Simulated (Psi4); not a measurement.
**GeH4S (Ge(SH)H3) at r2SCAN/def2-SVPD**

What is the vertical electron affinity of GeH4S (Ge(SH)H3) at r2SCAN/def2-SVPD? 

Program for the calculation: Psi4 1.11.

4 further runs of the same task are left out: 3 that didn't finish, 1 set aside as unsound or not needed.

## (1) The system as given

GeH4S has 6 atoms, charge 0, and is taken as a singlet. SMILES: `[H][Ge]([H])([H])[SH]`. Geometry: a GFN2-xTB relaxation, a rough one for these elements and not checked as a minimum.

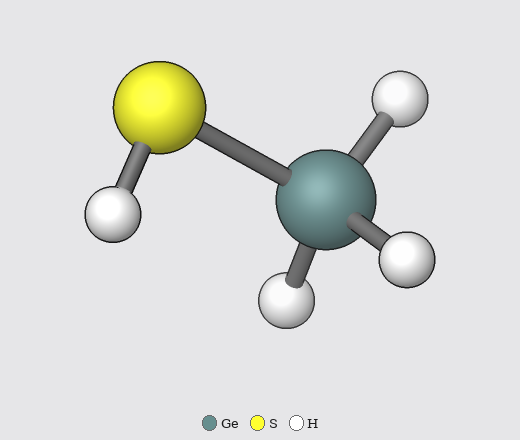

The structure, seen from a chosen angle (germanium teal, sulfur yellow, hydrogen white).

## (2) A single-point energy at r2SCAN/def2-SVPD

File geh4s.dat:

```
memory 1.6 GB

molecule system {
  0 1
  Ge
  S 1 R2
  H 2 R3 1 A3
  H 1 R4 2 A4 3 D4
  H 1 R5 4 A5 2 D5
  H 1 R6 4 A6 5 D6

  R2 = 2.19427
  R3 = 1.327205
  A3 = 94.34825
  R4 = 1.492027
  A4 = 107.19398
  D4 = 178.90179
  R5 = 1.501264
  A5 = 109.8639
  D5 = 120.62804
  R6 = 1.501387
  A6 = 109.60339
  D6 = 119.38501
  symmetry c1
}

set basis def2-SVPD
set reference rks
set puream true
set e_convergence 1e-09
set d_convergence 1e-08
set scf_type pk
set dft_radial_points 99
set dft_spherical_points 590

result, w = energy("r2scan", return_wfn=True)
oeprop(w, "MAYER_INDICES", "QUADRUPOLE", "LOWDIN_CHARGES", title="R2SCAN")
```

The run is started by

```console
$ psi4 geh4s.dat geh4s.out -n 1
```

geh4s.out:

```text
[...]
  Running in c1 symmetry.
[...]
  Nuclear repulsion =  179.626286145810724
[...]
  Multiplicity = 1
[...]
  Nalpha       = 26
  Nbeta        = 26
[...]
    Number of basis functions: 97
[...]
   @RKS iter   1: -2475.65817486698461   -1.52705e+00   2.59310e-02 DIIS/ADIIS
[...]
   @RKS iter  12: -2477.19379317556968   -9.09495e-13   3.27431e-09 DIIS
[...]
    Orbital Energies [Eh]
    ---------------------
    Doubly Occupied:
       1A   -398.127775     2A    -88.531133     3A    -49.592913
       4A    -44.094974     5A    -44.094156     6A    -44.094006
       7A     -7.862243     8A     -6.174104     9A     -5.812730
      10A     -5.809986    11A     -5.803615    12A     -4.329504
      13A     -4.326110    14A     -4.325664    15A     -1.141579
      16A     -1.140203    17A     -1.139641    18A     -1.136361
      19A     -1.136337    20A     -0.702513    21A     -0.530247
      22A     -0.394479    23A     -0.338120    24A     -0.331712
      25A     -0.306964    26A     -0.236575
[...]
  @RKS Final Energy: -2477.19379317556968
   => Energetics <=
    Nuclear Repulsion Energy =            179.6262861458107238
    One-Electron Energy =               -3804.5158894201535986
    Two-Electron Energy =                1253.8971202982181694
    DFT Exchange-Correlation Energy =    -106.2013101994446913
    Empirical Dispersion Energy =           0.0000000000000000
    VV10 Nonlocal Energy =                  0.0000000000000000
    Total Energy =                      -2477.1937931755696809
[...]
 Multipole Moments:
 ------------------------------------------------------------------------------------
     Multipole            Electronic (a.u.)      Nuclear  (a.u.)        Total (a.u.)
 ------------------------------------------------------------------------------------
 L = 1.  Multiply by 2.5417464519 to convert [e a0] to [Debye]
 Dipole X            :         -0.0124234            0.0092870           -0.0031364
 Dipole Y            :          0.9886576           -1.2735494           -0.2848918
 Dipole Z            :         -4.8164037            4.4127324           -0.4036713
 Magnitude           :                                                    0.4940888
 L = 2.  Multiply by 1.3450342976 to convert [e a0^2] to [Debye ang]
 Quadrupole XX       :        -36.6128431           10.6298901          -25.9829530
 Quadrupole XY       :         -0.0149401            0.0167342            0.0017941
[...]
```

Run time: 27 s. Hardware: 1 thread of Intel Xeon 6975P-C (Granite Rapids), shared host; peak memory 0.82 GiB.

## (3) The doublet anion: energy and forces at U-r2SCAN/def2-SVPD

File geh4s.xyz:

```xyz
6
GeH4S
Ge     0.201110    -0.010780    -0.503070
S      0.260440     0.021500     1.690160
H     -1.059390     0.053950     1.826060
H      1.614000    -0.023310    -0.982370
H     -0.508420     1.199120    -1.038330
H     -0.507750    -1.240490    -0.992450
```

File geh4s.py:

```python
import psi4

psi4.set_memory('1600 MB')
psi4.set_num_threads(1)
psi4.core.set_output_file('output.dat', False)

with open('geh4s.xyz') as f:
    atoms = ''.join(f.readlines()[2:])
molecule = psi4.geometry('-1 2\n' + atoms + 'symmetry c1')

psi4.set_options({
    'reference': 'uks',
    'puream': True,
    'e_convergence': 1e-09,
    'd_convergence': 1e-08,
    'scf_type': 'pk',
    'dft_radial_points': 99,
    'dft_spherical_points': 590,
    'maxiter': 200,
})

e_tot = psi4.gradient("r2scan/def2-SVPD")
print('gradient / Eh bohr^-1')
print(e_tot.np.round(6))
for k, v in sorted(psi4.core.scalar_variables().items()):
    print(f'{k:45s} {v:18.10f}')
```

The run is started by

```console
$ python geh4s.py
```

output.dat:

```text
[...]
  Running in c1 symmetry.
[...]
  Nuclear repulsion =  179.626303446246226
[...]
  Multiplicity = 2
[...]
  Nalpha       = 27
  Nbeta        = 26
[...]
    Number of basis functions: 97
[...]
   @UKS iter   1: -2475.33516069233792   -1.20404e+00   2.66846e-02 DIIS/ADIIS
[...]
   @UKS iter  26: -2477.15437220019339   -1.00044e-11   7.15276e-09 DIIS
[...]
   @S^2 Observed:                7.524469614E-01
[...]
    Orbital Energies [Eh]
    ---------------------
    Alpha Occupied:
       1A   -397.936748     2A    -88.355822     3A    -49.402728
       4A    -43.904985     5A    -43.903888     6A    -43.903783
       7A     -7.687133     8A     -5.984126     9A     -5.637655
      10A     -5.634673    11A     -5.629256    12A     -4.139660
      13A     -4.136231    14A     -4.135862    15A     -0.952572
      16A     -0.951085    17A     -0.950687    18A     -0.947465
      19A     -0.947348    20A     -0.532232    21A     -0.354662
      22A     -0.226738    23A     -0.165647    24A     -0.159268
      25A     -0.136870    26A     -0.071323    27A      0.100858
    Alpha Virtual:
[...]
  @UKS Final Energy: -2477.15437220019339
   => Energetics <=
    Nuclear Repulsion Energy =            179.6263034462462258
    One-Electron Energy =               -3813.9435869015337630
    Two-Electron Energy =                1263.5162570946147298
    DFT Exchange-Correlation Energy =    -106.3533458395205997
    Empirical Dispersion Energy =           0.0000000000000000
    VV10 Nonlocal Energy =                  0.0000000000000000
    Total Energy =                      -2477.1543722001933929
[...]
 Multipole Moments:
 ------------------------------------------------------------------------------------
     Multipole            Electronic (a.u.)      Nuclear  (a.u.)        Total (a.u.)
 ------------------------------------------------------------------------------------
 L = 1.  Multiply by 2.5417464519 to convert [e a0] to [Debye]
 Dipole X            :          1.0036023           -1.1536466           -0.1500443
 Dipole Y            :         -0.0685969            0.0854362            0.0168393
 Dipole Z            :         -3.8561632            4.4447743            0.5886111
 Magnitude           :                                                    0.6076676
[...]
  -Total Gradient:
     Atom            X                  Y                   Z
    ------   -----------------  -----------------  -----------------
       1        0.006107723753     0.000753824362     0.033923140019
       2       -0.015095254850    -0.000719491991    -0.056956135904
       3        0.010462637039    -0.000216601098    -0.001035641763
       4       -0.015769947878     0.000044881825     0.005274313002
       5        0.006991918147    -0.012755370575     0.009540964657
       6        0.007035828274     0.012894634077     0.009083756443
[...]
```

On the terminal:

```text
gradient / Eh bohr^-1
[[ 6.1080e-03  7.5400e-04  3.3923e-02]
 [-1.5095e-02 -7.1900e-04 -5.6956e-02]
 [ 1.0463e-02 -2.1700e-04 -1.0360e-03]
 [-1.5770e-02  4.5000e-05  5.2740e-03]
 [ 6.9920e-03 -1.2755e-02  9.5410e-03]
 [ 7.0360e-03  1.2895e-02  9.0840e-03]]
CURRENT ENERGY                                  -2477.1543722002
CURRENT REFERENCE ENERGY                        -2477.1543722002
DD SOLVATION ENERGY                                 0.0000000000
DFT FUNCTIONAL TOTAL ENERGY                     -2477.1543722002
DFT TOTAL ENERGY                                -2477.1543722002
DFT VV10 ENERGY                                     0.0000000000
DFT XC ENERGY                                    -106.3533458395
GRID ELECTRONS ALPHA                               26.9999992846
GRID ELECTRONS BETA                                25.9999994692
GRID ELECTRONS TOTAL                               52.9999987539
NUCLEAR REPULSION ENERGY                          179.6263034462
ONE-ELECTRON ENERGY                             -3813.9435869015
PCM POLARIZATION ENERGY                             0.0000000000
PE ENERGY                                           0.0000000000
SCF ITERATION ENERGY                            -2477.1543722002
SCF ITERATIONS                                     26.0000000000
SCF TOTAL ENERGY                                -2477.1543722002
TWO-ELECTRON ENERGY                              1263.5162570946
XC GRID RADIAL POINTS                              99.0000000000
XC GRID SPHERICAL POINTS                          590.0000000000
XC GRID TOTAL POINTS                           336125.0000000000
```

Wall time 79 s (1 thread of Intel Xeon 6975P-C (Granite Rapids), shared host); peak memory 0.82 GiB.

## (4) Outcome

At r2SCAN/def2-SVPD:

| quantity | value |
| --- | --- |
| singlet GeH4S: total energy | -2477.19379 Eh |
| singlet GeH4S: dipole moment | 1.26 D |
| singlet GeH4S: HOMO energy | -6.44 eV |
| singlet GeH4S: LUMO energy | -0.57 eV |
| singlet GeH4S: HOMO–LUMO gap | 5.86 eV |
| doublet anion: total energy | -2477.15437 Eh |
| doublet anion: HOMO energy (highest over α and β) | 2.74 eV |
| doublet anion: LUMO energy (lowest over α and β) | 3.32 eV |
| doublet anion: ⟨S²⟩ | 0.752 |
| doublet anion: largest force on an atom | 3.030 eV/Å |
| vertical electron affinity (to the doublet anion) | -1.073 eV |

In words: The anion lies 1.07 eV (103 kJ/mol) above the neutral: the electron isn't bound at this level, and such a value depends on the basis. The HOMO (doublet anion) lies at positive energy, 2.74 eV, as semi-local functionals often give for anions; only total energies tell whether the electron is bound.
